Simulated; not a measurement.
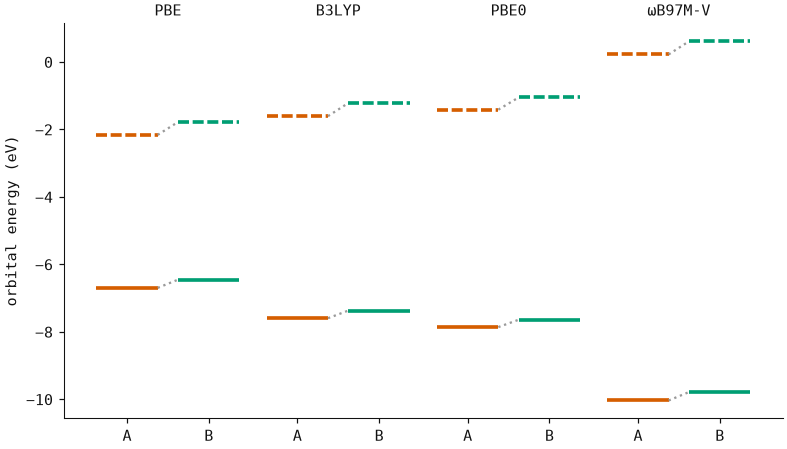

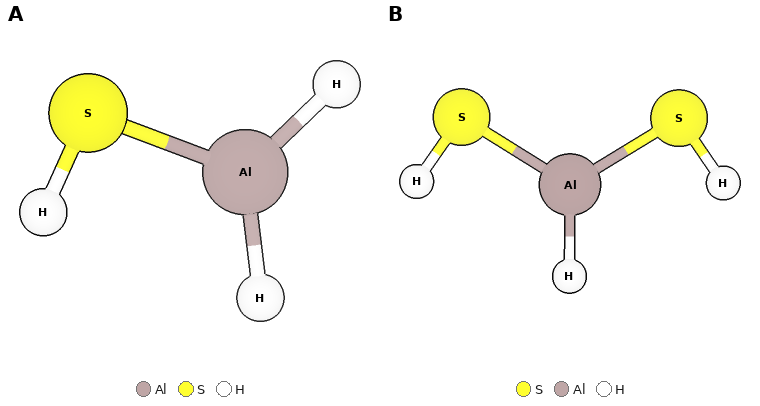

One change: A, AlH₃S (SMILES [AlH2][SH]), becomes B, AlH₃S₂ (SMILES [SH][AlH][SH]). H on Al is replaced by SH. HOMO (solid) and LUMO (dashed) computed in def2-TZVPP at PBE0-D4/def2-TZVP geometries, both minima by their frequencies, gas phase. Empty levels above zero depend strongly on the basis.

> What does the change do to HOMO and LUMO?

PBE: the HOMO rises by 0.24 eV, the LUMO rises by 0.38 eV, and the separation goes from 4.54 to 4.67 eV. B3LYP: the HOMO rises by 0.23 eV, the LUMO rises by 0.39 eV, and the separation goes from 5.99 to 6.15 eV. PBE0: the HOMO rises by 0.22 eV, the LUMO rises by 0.36 eV, and the separation goes from 6.45 to 6.59 eV. ωB97M-V: the HOMO rises by 0.25 eV, the LUMO rises by 0.39 eV, and the separation goes from 10.26 to 10.40 eV.

> Do the functionals agree on the effect?

They agree on the direction for both levels; the HOMO shift lies between 0.22 and 0.25 eV and the LUMO shift between 0.36 and 0.39 eV, while the separations themselves differ by up to 5.7 eV between functionals.
